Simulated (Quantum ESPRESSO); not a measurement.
**Mg2SO (invented, alpha-NaFeO2 type): deformation potentials from strained cells**

Wanted: volume and shear deformation potentials of Mg2SO (invented, alpha-NaFeO2 type), with elastic constants from the same runs. The cell was relaxed beforehand at this level; its volume lies 6.1 % over that of the starting entry.

Calculated with Quantum ESPRESSO 7.5; DFT PBE, scalar-relativistic, plane waves, GBRV ultrasoft pseudopotentials.

### 1. Set-up

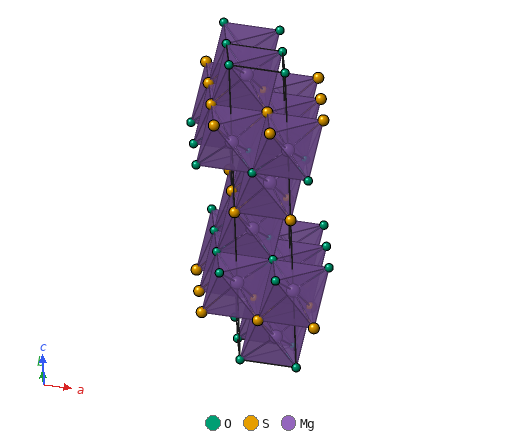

The cell as given, slightly off an axis (oxygen teal, sulfur orange, magnesium purple). 1×2×1 cells are drawn. This picture shows the conventional cell, with its axes. Bonds to atoms that aren't drawn are left out. Some periodic images of atoms are drawn too.

As a file:

```cif
data_structure
_symmetry_space_group_name_H-M 'R-3m:H'
_symmetry_Int_Tables_number 166
_cell_length_a 3.3652
_cell_length_b 3.3652
_cell_length_c 16.6356
_cell_angle_alpha 90.000
_cell_angle_beta 90.000
_cell_angle_gamma 120.000
_cell_volume 163.15
loop_
_atom_site_label
_atom_site_type_symbol
_atom_site_symmetry_multiplicity
_atom_site_Wyckoff_symbol
_atom_site_fract_x
_atom_site_fract_y
_atom_site_fract_z
_atom_site_occupancy
O1 O 3 a 0.00000 0.00000 0.00000 1
S1 S 3 b 0.66667 0.33333 0.83333 1
Mg1 Mg 6 c 0.33333 0.66667 0.92813 1
```

### 2. Ground state

The self-consistent density of the unstrained cell, on which its band runs build.

The input, scf.in:

```
&control
   calculation = 'scf'
   prefix = 'x'
   outdir = './tmp'
   pseudo_dir = './pseudo'
   tprnfor = .true.
   tstress = .true.
/
&system
   ibrav = 0
   nat = 4
   ntyp = 3
   ecutwfc = 45.0
   ecutrho = 270.0
   occupations = 'fixed'
   nbnd = 18
/
&electrons
   conv_thr = 1.0d-12
   mixing_beta = 0.7
   electron_maxstep = 100
/
ATOMIC_SPECIES
 O      15.9990  O.upf
 S      32.0600  S.upf
 Mg     24.3050  Mg.upf
CELL_PARAMETERS angstrom
     1.682589007    0.971443216    5.545207388
    -1.682589007    0.971443216    5.545207388
     0.000000000   -1.942886432    5.545207388
ATOMIC_POSITIONS crystal
 O      0.000000000   0.000000000   0.000000000
 S      0.500000000   0.500000000   0.500000000
 Mg     0.261461713   0.261461713   0.261461713
 Mg     0.738538287   0.738538287   0.738538287
K_POINTS automatic
 9 9 9 0 0 0
```

The run is started by

```bash
$ OMP_NUM_THREADS=1 mpirun -n 4 pw.x -nk 4 -in scf.in > scf.out
```

Output:

```text
Program PWSCF v.7.5

     This program is part of the open-source Quantum ESPRESSO suite
     for quantum simulation of materials; please cite
         "P. Giannozzi et al., J. Phys.:Condens. Matter 21 395502 (2009);
         "P. Giannozzi et al., J. Phys.:Condens. Matter 29 465901 (2017);
         "P. Giannozzi et al., J. Chem. Phys. 152 154105 (2020);
     in publications or presentations arising from this work. More details at

     Message from routine setup:
[...]
Total force =     0.000012     Total SCF correction =     0.000001

     Computing stress (Cartesian axis) and pressure

          total   stress  (Ry/bohr**3)                   (kbar)     P=       -0.43
  -0.00000272  -0.00000000  -0.00000000           -0.40       -0.00       -0.00
   0.00000000  -0.00000272  -0.00000000            0.00       -0.40       -0.00
   0.00000000  -0.00000000  -0.00000335            0.00       -0.00       -0.49

     Writing all to output data dir ./tmp/x.save/ :
     XML data file, charge density, pseudopotentials, collected wavefunctions

   JOB DONE.
[key lines of the parts left out:]
!    total energy              =    -307.44118358 Ry
convergence has been achieved in  12 iterations
```

The job ended after 41 s (4 MPI ranks of Arm Neoverse V1, shared host; peak memory 0.11 GiB).

This step gave:

- free energy: -4182.9504 eV
- energy per atom: -1045.7376 eV
- volume per atom: 13.60 Å³
- pressure: -0.04300 GPa
- gap on the ground-state mesh: 0.9661 eV

At this level the gap is 0.97 eV on the k-mesh of the self-consistent run, which can miss the band edges.

### 3. Effective masses

Central differences along 13 directions give the curvature at each extremum. Two step lengths are used, which the caption names.

The input, bands.in:

```
&control
  verbosity = 'high'
   calculation = 'bands'
   prefix = 'x'
   outdir = './tmp'
   pseudo_dir = './pseudo'
/
&system
  nbnd = 26
   ibrav = 0
   nat = 4
   ntyp = 3
   ecutwfc = 45.0
   ecutrho = 270.0
   occupations = 'fixed'
/
&electrons
  diago_full_acc = .true.
  diago_thr_init = 1.0d-9
   conv_thr = 1.0d-12
   mixing_beta = 0.7
   electron_maxstep = 100
/
ATOMIC_SPECIES
 O      15.9990  O.upf
 S      32.0600  S.upf
 Mg     24.3050  Mg.upf
CELL_PARAMETERS angstrom
     1.682589007    0.971443216    5.545207388
    -1.682589007    0.971443216    5.545207388
     0.000000000   -1.942886432    5.545207388
ATOMIC_POSITIONS crystal
 O      0.000000000   0.000000000   0.000000000
 S      0.500000000   0.500000000   0.500000000
 Mg     0.261461713   0.261461713   0.261461713
 Mg     0.738538287   0.738538287   0.738538287
K_POINTS crystal
 106
   0.000000000  0.000000000  0.000000000 1
   0.002142339 -0.002142339  0.000000000 1
   0.001236880  0.001236880 -0.002473760 1
   0.007060377  0.007060377  0.007060377 1
   0.002389469 -0.000640256 -0.001749212 1
   0.000640256 -0.002389469  0.001749212 1
   0.006507303  0.003477578  0.004992441 1
  -0.003477578 -0.006507303 -0.004992441 1
      [... 98 more points cut here ...]
```

The run is started by

```bash
$ OMP_NUM_THREADS=1 mpirun -n 4 pw.x -nk 4 -in bands.in > bands.out
```

Output:

```text
[banner, memory and clock lines left out]
Program PWSCF v.7.5

     Atomic positions and unit cell read from directory:
     ./tmp/x.save/

     Message from routine setup:
     using ibrav=0 with symmetry is DISCOURAGED, use correct ibrav instead

     G-vector sticks info

     bravais-lattice index     =            0
     lattice parameter (alat)  =      11.1035  a.u.
     unit-cell volume          =     366.9958 (a.u.)^3
     number of atoms/cell      =            4
     number of atomic types    =            3
     number of electrons       =        32.00
[...]
k = 0.0075 0.0000-0.0000 (  1889 PWs)   bands (ev):

[...]
k = 0.0000 0.0075 0.0000 (  1889 PWs)   bands (ev):

[...]
k =-0.0000 0.0000 0.0075 (  1889 PWs)   bands (ev):

[...]
20.3977  21.1863

     [... levels at further points cut ...]
          k = 0.0162-0.0162-0.0162 (  1881 PWs)   bands (ev):

[...]
-10.0245  -5.1250   2.0376   5.1330   5.1376   6.4211   8.0075   8.0165
     8.9979  13.8955  16.2892  16.3031  17.3279  17.3765  17.3960  18.1055
    20.4183  21.1583

     XML data file, pseudopotentials, collected wavefunctions
```

Elapsed: 28 s, on 4 MPI ranks; peak memory 0.08 GiB; 1.9 min of CPU time.

Numbers from this step:

* gap: 0.9662 eV
* least direct gap at the extrema: 0.9662 eV

Principal masses from central differences at 0.008 and 0.03 1/Å; none where several bands meet, where no mass tensor could be fitted or where the gap at the point is too small for a parabola; 0.04 and 0.08 1/Å away from Γ, extrapolated to zero step, since the plane-wave count jumps with k. Band extrema:

```
      band  point  k1  k2  k3  valleys in the zone  degeneracy  E - E_VBM (eV)  direct gap there (eV)  m1 (m_e)  m2 (m_e)  m3 (m_e)  DOS mass of one valley (m_e)  conductivity mass (m_e)  non-parabolicity (1/eV)
conduction      Γ   0   0   0                    1           1          0.9662                 0.9662     0.212     0.304     0.304                          0.27                    0.266                        -
   valence      Γ   0   0   0                    1           2               0                 0.9662         -         -         -                             -                        -                        -
```

The refined gap is 0.966 eV, within a few meV of the value on the ground-state mesh.

### 4. Ground state of the strained cell: uniform, +1 %

Uniform scaling of the cell gives the volume potentials and the stiffness against it.

The cell differs from the one that the last finished run ended in (a 5.876 → 5.934 Å, b 5.876 → 5.934 Å, c 5.876 → 5.934 Å).

The input, relax.in:

```
&control
   calculation = 'relax'
   prefix = 'x'
   outdir = './tmp'
   pseudo_dir = './pseudo'
   tprnfor = .true.
   tstress = .true.
   forc_conv_thr = 1.5d-04
   etot_conv_thr = 1.0d-06
   nstep = 40
/
&system
   ibrav = 0
   nat = 4
   ntyp = 3
   ecutwfc = 45.0
   ecutrho = 270.0
   occupations = 'fixed'
   nbnd = 18
/
&electrons
   conv_thr = 1.0d-10
   mixing_beta = 0.7
   electron_maxstep = 100
/
&ions
/
ATOMIC_SPECIES
 O      15.9990  O.upf
 S      32.0600  S.upf
 Mg     24.3050  Mg.upf
CELL_PARAMETERS angstrom
     1.699414897    0.981157648    5.600659462
    -1.699414897    0.981157648    5.600659462
     0.000000000   -1.962315296    5.600659462
ATOMIC_POSITIONS crystal
 O      0.000000000   0.000000000   0.000000000
 S      0.500000000   0.500000000   0.500000000
 Mg     0.261461713   0.261461713   0.261461713
 Mg     0.738538287   0.738538287   0.738538287
K_POINTS automatic
 6 6 6 0 0 0
```

The run is started by

```bash
$ OMP_NUM_THREADS=1 mpirun -n 4 pw.x -nk 4 -in relax.in > relax.out
```

Output:

```text
[banner, memory and clock lines left out]
Program PWSCF v.7.5

     Message from routine setup:
     using ibrav=0 with symmetry is DISCOURAGED, use correct ibrav instead

     G-vector sticks info

     bravais-lattice index     =            0
     lattice parameter (alat)  =      11.2145  a.u.
     unit-cell volume          =     378.1162 (a.u.)^3
     number of atoms/cell      =            4
     number of atomic types    =            3
     number of electrons       =        32.00
[...]
bfgs converged in   5 scf cycles and   4 bfgs steps
     (criteria: energy <  1.0E-06 Ry, force <  1.5E-04 Ry/Bohr)

     End of BFGS Geometry Optimization

     Final energy             =    -307.4399255599 Ry

     File ./tmp/x.bfgs deleted, as requested
Begin final coordinates

ATOMIC_POSITIONS (crystal)
[...]
Mg               0.2612449403        0.2612449403        0.2612449403
Mg               0.7387550597        0.7387550597        0.7387550597
End final coordinates

     XML data file, charge density, pseudopotentials, collected wavefunctions
[key lines of the parts left out:]
!    total energy              =    -307.43992556 Ry
convergence has been achieved in   3 iterations
```

Run time: 48 s. Hardware: 4 MPI ranks; peak memory 0.14 GiB.

Hardly anything moved in the relaxation; the energy changed by under 0.2 meV an atom.

### 5. Strained cell: uniform, +1 %

The levels at the band extrema in this cell.

The input, bands.in:

```
&control
  verbosity = 'high'
   calculation = 'bands'
   prefix = 'x'
   outdir = './tmp'
   pseudo_dir = './pseudo'
/
&system
  nbnd = 24
   ibrav = 0
   nat = 4
   ntyp = 3
   ecutwfc = 45.0
   ecutrho = 270.0
   occupations = 'fixed'
/
&electrons
  diago_full_acc = .true.
  diago_thr_init = 1.0d-9
   conv_thr = 1.0d-10
   mixing_beta = 0.7
   electron_maxstep = 100
/
ATOMIC_SPECIES
 O      15.9990  O.upf
 S      32.0600  S.upf
 Mg     24.3050  Mg.upf
CELL_PARAMETERS angstrom
     1.699414897    0.981157648    5.600659462
    -1.699414897    0.981157648    5.600659462
     0.000000000   -1.962315296    5.600659462
ATOMIC_POSITIONS crystal
 O      0.000000000   0.000000000   0.000000000
 S      0.500000000   0.500000000   0.500000000
 Mg     0.261244940   0.261244940   0.261244940
 Mg     0.738755060   0.738755060   0.738755060
K_POINTS crystal
 2
   0.000000000  0.000000000  0.000000000 1
   0.000000000  0.000000000  0.000000000 1
```

The run is started by

```bash
$ OMP_NUM_THREADS=1 mpirun -n 4 pw.x -nk 4 -in bands.in > bands.out
```

Output:

```text
[banner, memory and clock lines left out]
Program PWSCF v.7.5

     Atomic positions and unit cell read from directory:
     ./tmp/x.save/

     Message from routine setup:
     using ibrav=0 with symmetry is DISCOURAGED, use correct ibrav instead

     Message from routine divide_et_impera:
     suboptimal parallelization: some nodes have no k-points

     G-vector sticks info

     bravais-lattice index     =            0
     lattice parameter (alat)  =      11.2145  a.u.
     unit-cell volume          =     378.1162 (a.u.)^3
     number of atoms/cell      =            4
[...]
End of band structure calculation

          k = 0.0000 0.0000 0.0000 (  1919 PWs)   bands (ev):

   -67.6983 -67.6961 -34.4847 -34.4619 -34.4579 -34.4579 -34.4539 -34.4539
   -10.2094  -5.3628   1.8412   4.8966   4.8966   6.1105   7.6160   7.6160
     8.5282  13.3516  15.8642  15.8642  16.9201  16.9828  16.9828  17.4173

          k = 0.0000 0.0000 0.0000 (  1919 PWs)   bands (ev):

   -67.6983 -67.6961 -34.4847 -34.4619 -34.4579 -34.4579 -34.4539 -34.4539
   -10.2094  -5.3628   1.8412   4.8966   4.8966   6.1105   7.6160   7.6160
     8.5282  13.3516  15.8642  15.8642  16.9201  16.9828  16.9828  17.4173

     XML data file, pseudopotentials, collected wavefunctions
```

The job ended after 2.1 s (4 MPI ranks; peak memory 0.14 GiB; 8.2 s of CPU time).

From the highest filled level of the list; bands 1 to 16 are filled. Levels at the listed points:

```
k1  k2  k3  band 14 (eV)  band 15 (eV)  band 16 (eV)  band 17 (eV)  band 18 (eV)  band 19 (eV)
 0   0   0        -1.506             0             0        0.9122         5.736         8.248
 0   0   0        -1.506             0             0        0.9122         5.736         8.248
```

### 6. Ground state of the strained cell: uniform, -1 %

The same strain reversed: the difference of the two runs gives the linear term.

The cell differs from the one that the last finished run ended in (a 5.934 → 5.817 Å, b 5.934 → 5.817 Å, c 5.934 → 5.817 Å).

Changes to relax.in since step 4:

```diff
@@ -32,5 +32,5 @@
 CELL_PARAMETERS angstrom
-     1.699414897    0.981157648    5.600659462
-    -1.699414897    0.981157648    5.600659462
-     0.000000000   -1.962315296    5.600659462
+     1.665763117    0.961728784    5.489755314
+    -1.665763117    0.961728784    5.489755314
+     0.000000000   -1.923457568    5.489755314
 ATOMIC_POSITIONS crystal
```

The run is started by

```bash
$ OMP_NUM_THREADS=1 mpirun -n 4 pw.x -nk 4 -in relax.in > relax.out
```

Output:

```text
[banner, memory and clock lines left out]
Program PWSCF v.7.5

     Message from routine setup:
     using ibrav=0 with symmetry is DISCOURAGED, use correct ibrav instead

     G-vector sticks info

     bravais-lattice index     =            0
     lattice parameter (alat)  =      10.9925  a.u.
     unit-cell volume          =     356.0957 (a.u.)^3
     number of atoms/cell      =            4
     number of atomic types    =            3
     number of electrons       =        32.00
[...]
bfgs converged in   5 scf cycles and   4 bfgs steps
     (criteria: energy <  1.0E-06 Ry, force <  1.5E-04 Ry/Bohr)

     End of BFGS Geometry Optimization

     Final energy             =    -307.4397420871 Ry

     File ./tmp/x.bfgs deleted, as requested
Begin final coordinates

ATOMIC_POSITIONS (crystal)
[...]
Mg               0.2616699539        0.2616699539        0.2616699539
Mg               0.7383300461        0.7383300461        0.7383300461
End final coordinates

     XML data file, charge density, pseudopotentials, collected wavefunctions
[key lines of the parts left out:]
!    total energy              =    -307.43974209 Ry
convergence has been achieved in   3 iterations
```

Elapsed: 46 s, on 4 MPI ranks; peak memory 0.14 GiB; 3 min of CPU time.

Hardly anything moved in the relaxation; the energy changed by under 0.2 meV an atom.

### 7. Strained cell: uniform, -1 %

Changes to bands.in since step 5:

```diff
@@ -28,5 +28,5 @@
 CELL_PARAMETERS angstrom
-     1.699414897    0.981157648    5.600659462
-    -1.699414897    0.981157648    5.600659462
-     0.000000000   -1.962315296    5.600659462
+     1.665763117    0.961728784    5.489755314
+    -1.665763117    0.961728784    5.489755314
+     0.000000000   -1.923457568    5.489755314
 ATOMIC_POSITIONS crystal
@@ -34,4 +34,4 @@
  S      0.500000000   0.500000000   0.500000000
- Mg     0.261244940   0.261244940   0.261244940
- Mg     0.738755060   0.738755060   0.738755060
+ Mg     0.261669954   0.261669954   0.261669954
+ Mg     0.738330046   0.738330046   0.738330046
 K_POINTS crystal
```

The run is started by

```bash
$ OMP_NUM_THREADS=1 mpirun -n 4 pw.x -nk 4 -in bands.in > bands.out
```

Output:

```text
[banner, memory and clock lines left out]
Program PWSCF v.7.5

     Atomic positions and unit cell read from directory:
     ./tmp/x.save/

     Message from routine setup:
     using ibrav=0 with symmetry is DISCOURAGED, use correct ibrav instead

     Message from routine divide_et_impera:
     suboptimal parallelization: some nodes have no k-points

     G-vector sticks info

     bravais-lattice index     =            0
     lattice parameter (alat)  =      10.9925  a.u.
     unit-cell volume          =     356.0957 (a.u.)^3
     number of atoms/cell      =            4
[...]
End of band structure calculation

          k = 0.0000 0.0000 0.0000 (  1817 PWs)   bands (ev):

   -66.8610 -66.8579 -33.6564 -33.6261 -33.6223 -33.6223 -33.6169 -33.6169
    -9.8328  -4.8762   2.2363   5.3915   5.3915   6.7596   8.4425   8.4425
     9.4601  14.4432  16.7448  16.7448  17.7944  17.8209  17.8209  18.7751

          k = 0.0000 0.0000 0.0000 (  1817 PWs)   bands (ev):

   -66.8610 -66.8579 -33.6564 -33.6261 -33.6223 -33.6223 -33.6169 -33.6169
    -9.8328  -4.8762   2.2363   5.3915   5.3915   6.7596   8.4425   8.4425
     9.4601  14.4432  16.7448  16.7448  17.7944  17.8209  17.8209  18.7751

     XML data file, pseudopotentials, collected wavefunctions
```

The job ended after 2.2 s (4 MPI ranks; peak memory 0.14 GiB).

From the highest filled level of the list; bands 1 to 16 are filled. Levels at the listed points:

```
k1  k2  k3  band 14 (eV)  band 15 (eV)  band 16 (eV)  band 17 (eV)  band 18 (eV)  band 19 (eV)
 0   0   0        -1.683             0             0         1.018         6.001         8.302
 0   0   0        -1.683             0             0         1.018         6.001         8.302
```

### 8. Ground state of the strained cell: along x, +1 %

A stretch along x gives the potentials and stresses for that axis.

The cell differs from the one that the last finished run ended in (a 5.817 → 5.881 Å, b 5.817 → 5.881 Å, c 5.817 → 5.876 Å, γ 33.3 → 33.6°).

Changes to relax.in since step 6:

```diff
@@ -32,5 +32,5 @@
 CELL_PARAMETERS angstrom
-     1.665763117    0.961728784    5.489755314
-    -1.665763117    0.961728784    5.489755314
-     0.000000000   -1.923457568    5.489755314
+     1.699414897    0.971443216    5.545207388
+    -1.699414897    0.971443216    5.545207388
+     0.000000000   -1.942886432    5.545207388
 ATOMIC_POSITIONS crystal
```

The run is started by

```bash
$ OMP_NUM_THREADS=1 mpirun -n 4 pw.x -nk 4 -in relax.in > relax.out
```

Output:

```text
[banner, memory and clock lines left out]
Program PWSCF v.7.5

     Message from routine setup:
     using ibrav=0 with symmetry is DISCOURAGED, use correct ibrav instead

     G-vector sticks info

     bravais-lattice index     =            0
     lattice parameter (alat)  =      11.1127  a.u.
     unit-cell volume          =     370.6658 (a.u.)^3
     number of atoms/cell      =            4
     number of atomic types    =            3
     number of electrons       =        32.00
[...]
bfgs converged in   9 scf cycles and   8 bfgs steps
     (criteria: energy <  1.0E-06 Ry, force <  1.5E-04 Ry/Bohr)

     End of BFGS Geometry Optimization

     Final energy             =    -307.4407577785 Ry

     File ./tmp/x.bfgs deleted, as requested
Begin final coordinates

ATOMIC_POSITIONS (crystal)
[...]
Mg               0.2592198101        0.2592198101        0.2657019685
Mg               0.7407801899        0.7407801899        0.7342980315
End final coordinates

     XML data file, charge density, pseudopotentials, collected wavefunctions
[key lines of the parts left out:]
!    total energy              =    -307.44075778 Ry
convergence has been achieved in   6 iterations
```

The job ended after 2.8 min (4 MPI ranks; peak memory 0.14 GiB; 11 min of CPU time).

The steps of the relaxation:

```
step  energy less that of the first step (eV)  largest force (eV/Å)
   1                                   0.0000                0.0503
   2                                  -0.0001                0.0448
   3                                  -0.0002                0.0396
   4                                  -0.0003                0.0326
   5                                  -0.0005                0.0238
   6                                  -0.0006                0.0149
   7                                  -0.0006                0.0112
   8                                  -0.0006                0.0075
   9                                  -0.0006                0.0010
```

The atoms that moved most (Å):

```
atom     dx      dy      dz  length
 Mg3  0.000  -0.013  -0.001   0.013
 Mg4  0.000   0.013   0.001   0.013
```

Final coordinates:

```
CELL_PARAMETERS angstrom
1.69941 0.97144 5.54521
-1.69941 0.97144 5.54521
0.00000 -1.94289 5.54521
ATOMIC_POSITIONS crystal
O 0.00000 0.00000 0.00000
S 0.50000 0.50000 0.50000
Mg 0.25922 0.25922 0.26570
Mg 0.74078 0.74078 0.73430
```

From the first step to the last the energy fell by 0.001 eV, and the largest move was 0.013 Å (Mg3 and 1 other atom alike).

[end of part 1 of 3]

[Launcher and loader lines and one remark on files are left out of these logs.]

[Logs are printed without paths, hosts, clocks, repeated set-up lines and the standing remarks that a program may print on its own settings, such as how far it seeks lower states.]

[Hosts, paths, dates, database ids (printed as entryN), source tags and the programs' standing remarks are cut or masked in the printed files.]
